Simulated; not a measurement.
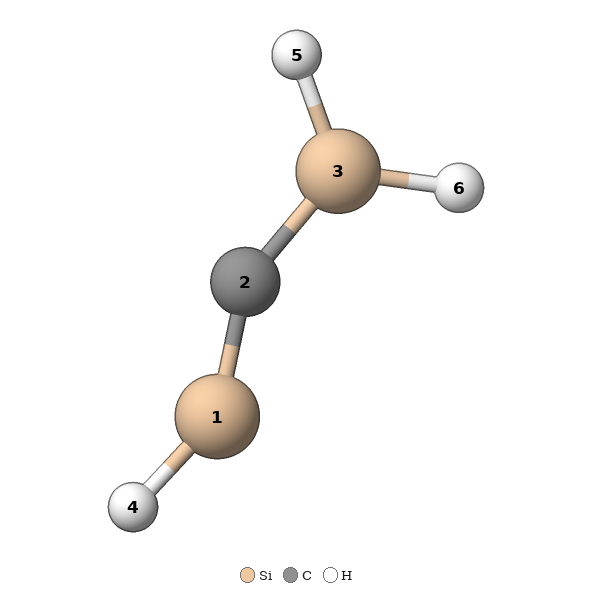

Atoms carry their numbers in the input. State: charge +1, singlet. The geometry was computed by an optimisation with PBE0-D4/def2-TZVP. No frequency run is at hand to confirm it as a minimum.

**Describe the coordination of atom 1.**

Si1 has 2 neighbours (C2 at 1.63, H4 at 1.48 Å); the arrangement is bent.

**What is the geometry at C2?**

C2 has 2 neighbours (Si1 at 1.63, Si3 at 1.72 Å); the arrangement is bent.

**Describe the coordination of atom 3.**

Si3 has 3 neighbours (C2 at 1.72, H5 at 1.47, H6 at 1.47 Å); the arrangement is trigonal planar.

Time and hardware: a run of the PBE0-D4/def2-TZVP calculation behind this (6 atoms in its input) took 13 s of wall time on 2 threads of Arm Neoverse V2. The host was shared, and the program was a development build.
